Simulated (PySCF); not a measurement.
# Excited-state calculation, with input and output: C5H16N2Zn

- system: C5H16N2Zn (ZnMe2(tn))
- method: TDDFT PBE0/def2-SVPD, vertical, gas phase, core orbitals frozen in the response (PySCF 2.14.0)

The geometry comes from this level: PBE0-D3(BJ)/def2-SVP. It belongs to a series of runs on one base structure; here: chelate: tmeda to tn.

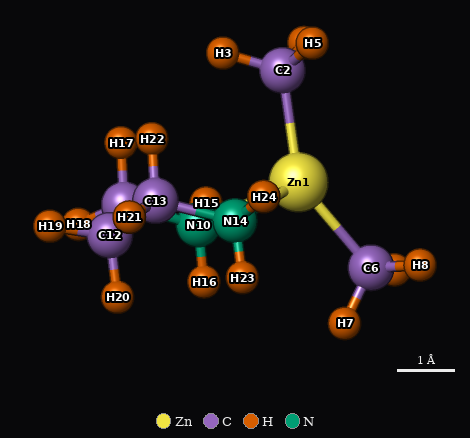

**Figure 1.** The structure (ball-and-stick view, seen at a tilt; atoms are numbered from 1 in the order of the input). Sticks mark near contacts. Bond lengths as drawn: C–C 1.52 Å, C–H 1.10 to 1.11 Å, C–N 1.46 Å, C–Zn 2.01 Å, H–N 1.02 Å and N–Zn 2.25 Å.

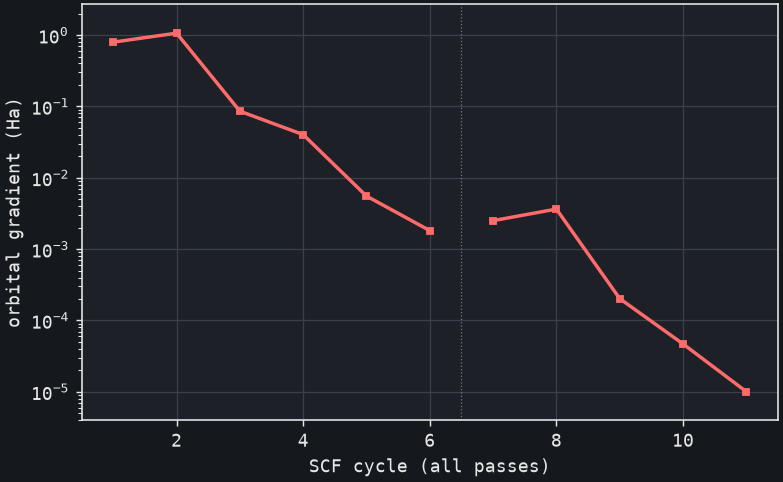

**Figure 2.** Convergence of the self-consistent field: orbital gradient against the SCF cycle. The dotted line marks the change from a coarse to the final integration grid. The first 6 cycles use a coarse grid, the final grid takes over at cycle 7, and the field converges after 11 cycles in all.

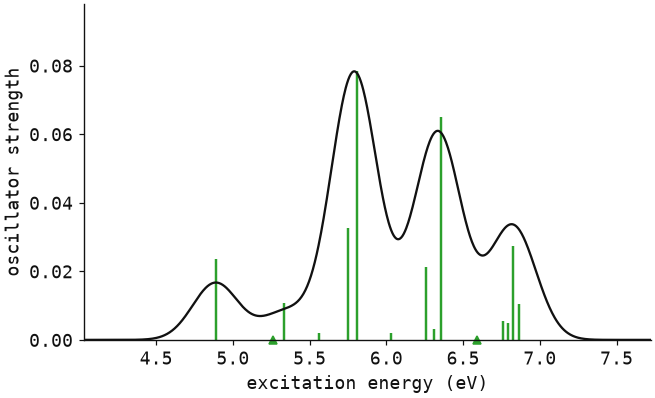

**Figure 3.** Computed excitations as sticks (degenerate states added up, dark ones marked on the axis), with a Gaussian envelope of 0.35 eV full width at half maximum, scaled to the tallest. Of the 15 states the lowest lies at 4.89 eV (f = 0.024); the strongest line is at 5.81 eV, or 214 nm (f = 0.078).

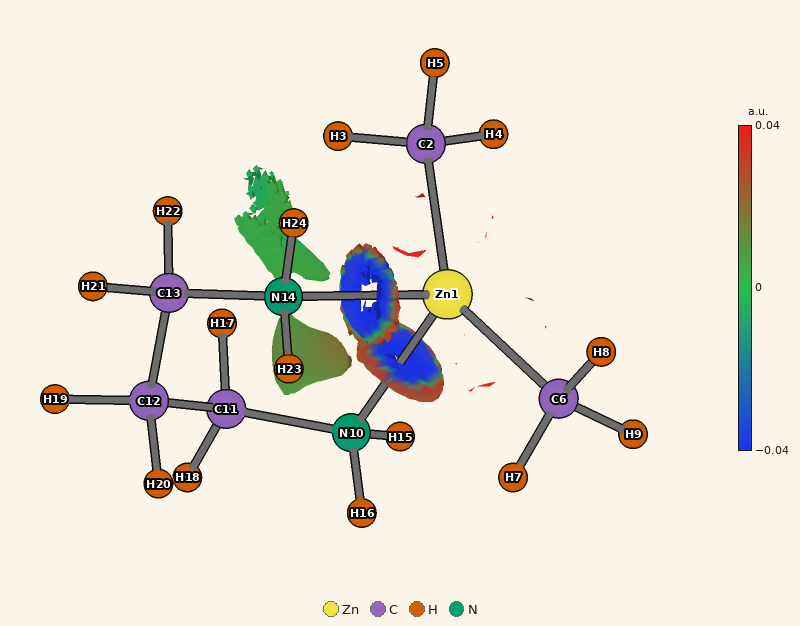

**Figure 4.** Non-covalent interaction (NCI) plot: the surface where the reduced density gradient is 0.5, for densities under 0.05 a.u., coloured by sign(λ₂)ρ; seen at a tilt. Between H3 and C2 on one side and H17 and C11 on the other: a weak, van der Waals-like contact (green)

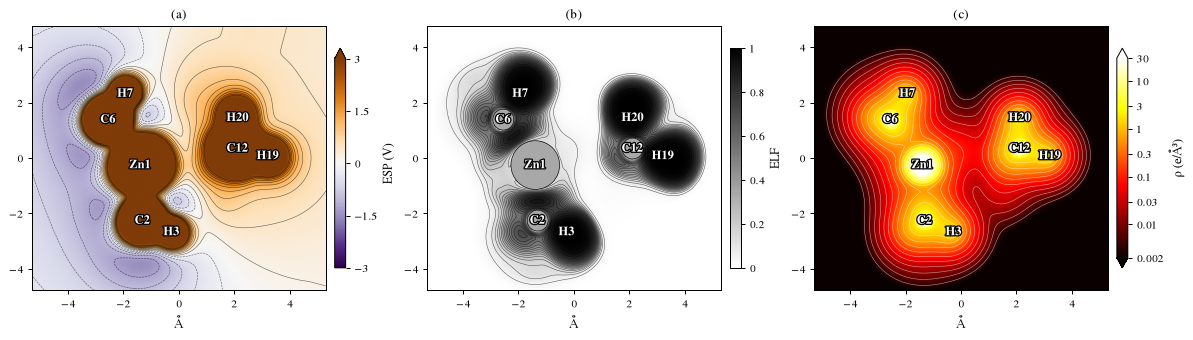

**Figure 5.** (a) electrostatic potential; (b) electron localisation function; (c) total electron density on the plane of atoms H19, C12 and H20. Grey discs, where drawn, cover atomic cores.

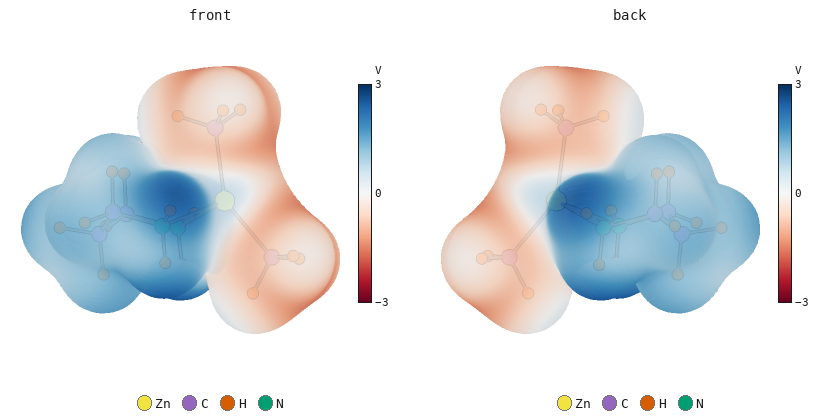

**Figure 6.** The molecular electrostatic potential painted on the density surface at 0.004 e/bohr³, seen face on and from behind; red is negative and blue positive. Its dipole moment is 5.91 D.

The input and output of the run follow.

**Input**
```
{"job": {"kind": "uv", "xc": "PBE0", "basis": "def2-SVPD", "ip": false, "nstates": 15}, "charge": 0, "multiplicity": 1}
Zn     1.321240     0.006653     0.547749
C      0.719815    -0.020946     2.461166
H     -0.372634     0.097373     2.595954
H      1.188311     0.780472     3.060428
H      0.986921    -0.965782     2.969201
C      2.862179     0.036456    -0.737906
H      2.533959    -0.012680    -1.795358
H      3.564710    -0.804636    -0.597493
H      3.474348     0.952671    -0.651694
N     -0.046000     1.525920    -0.403106
C     -1.476883     1.281484    -0.280596
C     -1.913283    -0.020725    -0.938346
C     -1.451618    -1.310233    -0.272985
N     -0.018268    -1.533169    -0.407789
H      0.207358     2.399365     0.056402
H      0.231772     1.623631    -1.379485
H     -1.715399     1.240489     0.794411
H     -2.078909     2.105479    -0.709998
H     -3.014929    -0.030868    -0.955491
H     -1.604920    -0.021100    -2.001443
H     -2.044707    -2.147258    -0.689348
H     -1.679583    -1.263571     0.804195
H      0.252776    -1.625639    -1.386471
H      0.253012    -2.402208     0.049664
```

The first line tells a small driver script what to run in PySCF; the rest is the geometry in Å.

Run as:
```bash
OMP_NUM_THREADS=2 python <driver script> task.json out
```

**The program's output**
```
coarse grid: 83136 points
cycle   1  E = -2087.8674084741  dE = -1.486e-02  |g| = 7.969e-01  |ddm| = 7.496e+00
cycle   2  E = -2087.7807930031  dE =  8.662e-02  |g| = 1.065e+00  |ddm| = 2.633e+00
cycle   3  E = -2087.9998488828  dE = -2.191e-01  |g| = 8.580e-02  |ddm| = 1.870e+00
cycle   4  E = -2088.0005802336  dE = -7.314e-04  |g| = 4.027e-02  |ddm| = 2.615e-01
cycle   5  E = -2088.0009031508  dE = -3.229e-04  |g| = 5.540e-03  |ddm| = 7.511e-02
cycle   6  E = -2088.0009091795  dE = -6.029e-06  |g| = 1.820e-03  |ddm| = 1.930e-02
final grid: 177016 points
cycle   7  E = -2088.0009163087  dE =  2.499e-07  |g| = 2.508e-03  |ddm| = 2.224e-02
cycle   8  E = -2088.0009148842  dE =  1.425e-06  |g| = 3.642e-03  |ddm| = 9.273e-03
cycle   9  E = -2088.0009176692  dE = -2.785e-06  |g| = 2.025e-04  |ddm| = 5.375e-03
cycle  10  E = -2088.0009176770  dE = -7.810e-09  |g| = 4.691e-05  |ddm| = 4.332e-04
cycle  11  E = -2088.0009176773  dE = -2.942e-10  |g| = 1.005e-05  |ddm| = 1.041e-04
converged SCF energy = -2088.0009176773

Static polarisability (au): isotropic 107.836, principal 99.944 107.904 115.661

Singlet excitations
state   eV       nm        f      main configurations
  1   4.8868    253.7   0.02358   H->L 0.95
  2   5.2611    235.7   0.00002   H->L+1 0.97
  3   5.3320    232.5   0.01073   H-1->L 0.78, H->L+2 0.17
  4   5.5618    222.9   0.00215   H->L+2 0.77, H-1->L 0.18
  5   5.7525    215.5   0.03267   H-1->L+1 0.96
  6   5.8053    213.6   0.07831   H->L+3 0.85
  7   6.0328    205.5   0.00209   H-1->L+2 0.87
  8   6.2578    198.1   0.02132   H-1->L+3 0.82
  9   6.3109    196.5   0.00305   H->L+4 0.92
 10   6.3583    195.0   0.06487   H->L+5 0.85
 11   6.5923    188.1   0.00011   H-2->L 0.92
 12   6.7568    183.5   0.00562   H->L+6 0.67, H-1->L+5 0.23
 13   6.7925    182.5   0.00499   H->L+7 0.94
 14   6.8230    181.7   0.02737   H-1->L+4 0.87
 15   6.8666    180.6   0.01033   H-1->L+5 0.59, H->L+6 0.24

Triplet excitations (Tamm-Dancoff, eV): 4.7913 5.2116 5.2280 5.4830
```

**Results in brief**

- outcome: converged
- total energy: −2088.000918 hartree
- HOMO: −5.66 eV
- LUMO: 0.10 eV
- dipole moment: 5.91 D
- mean polarisability: 107.84 a.u.
- lowest singlet excitation: 4.89 eV
- hardware: 2 CPU threads, shared host
- wall time: 86 s (CPU time 3.2 min)
- peak memory: 1.9 GiB

Hardware: 2 threads of Intel Xeon 6975P-C. The machine was shared with other jobs.
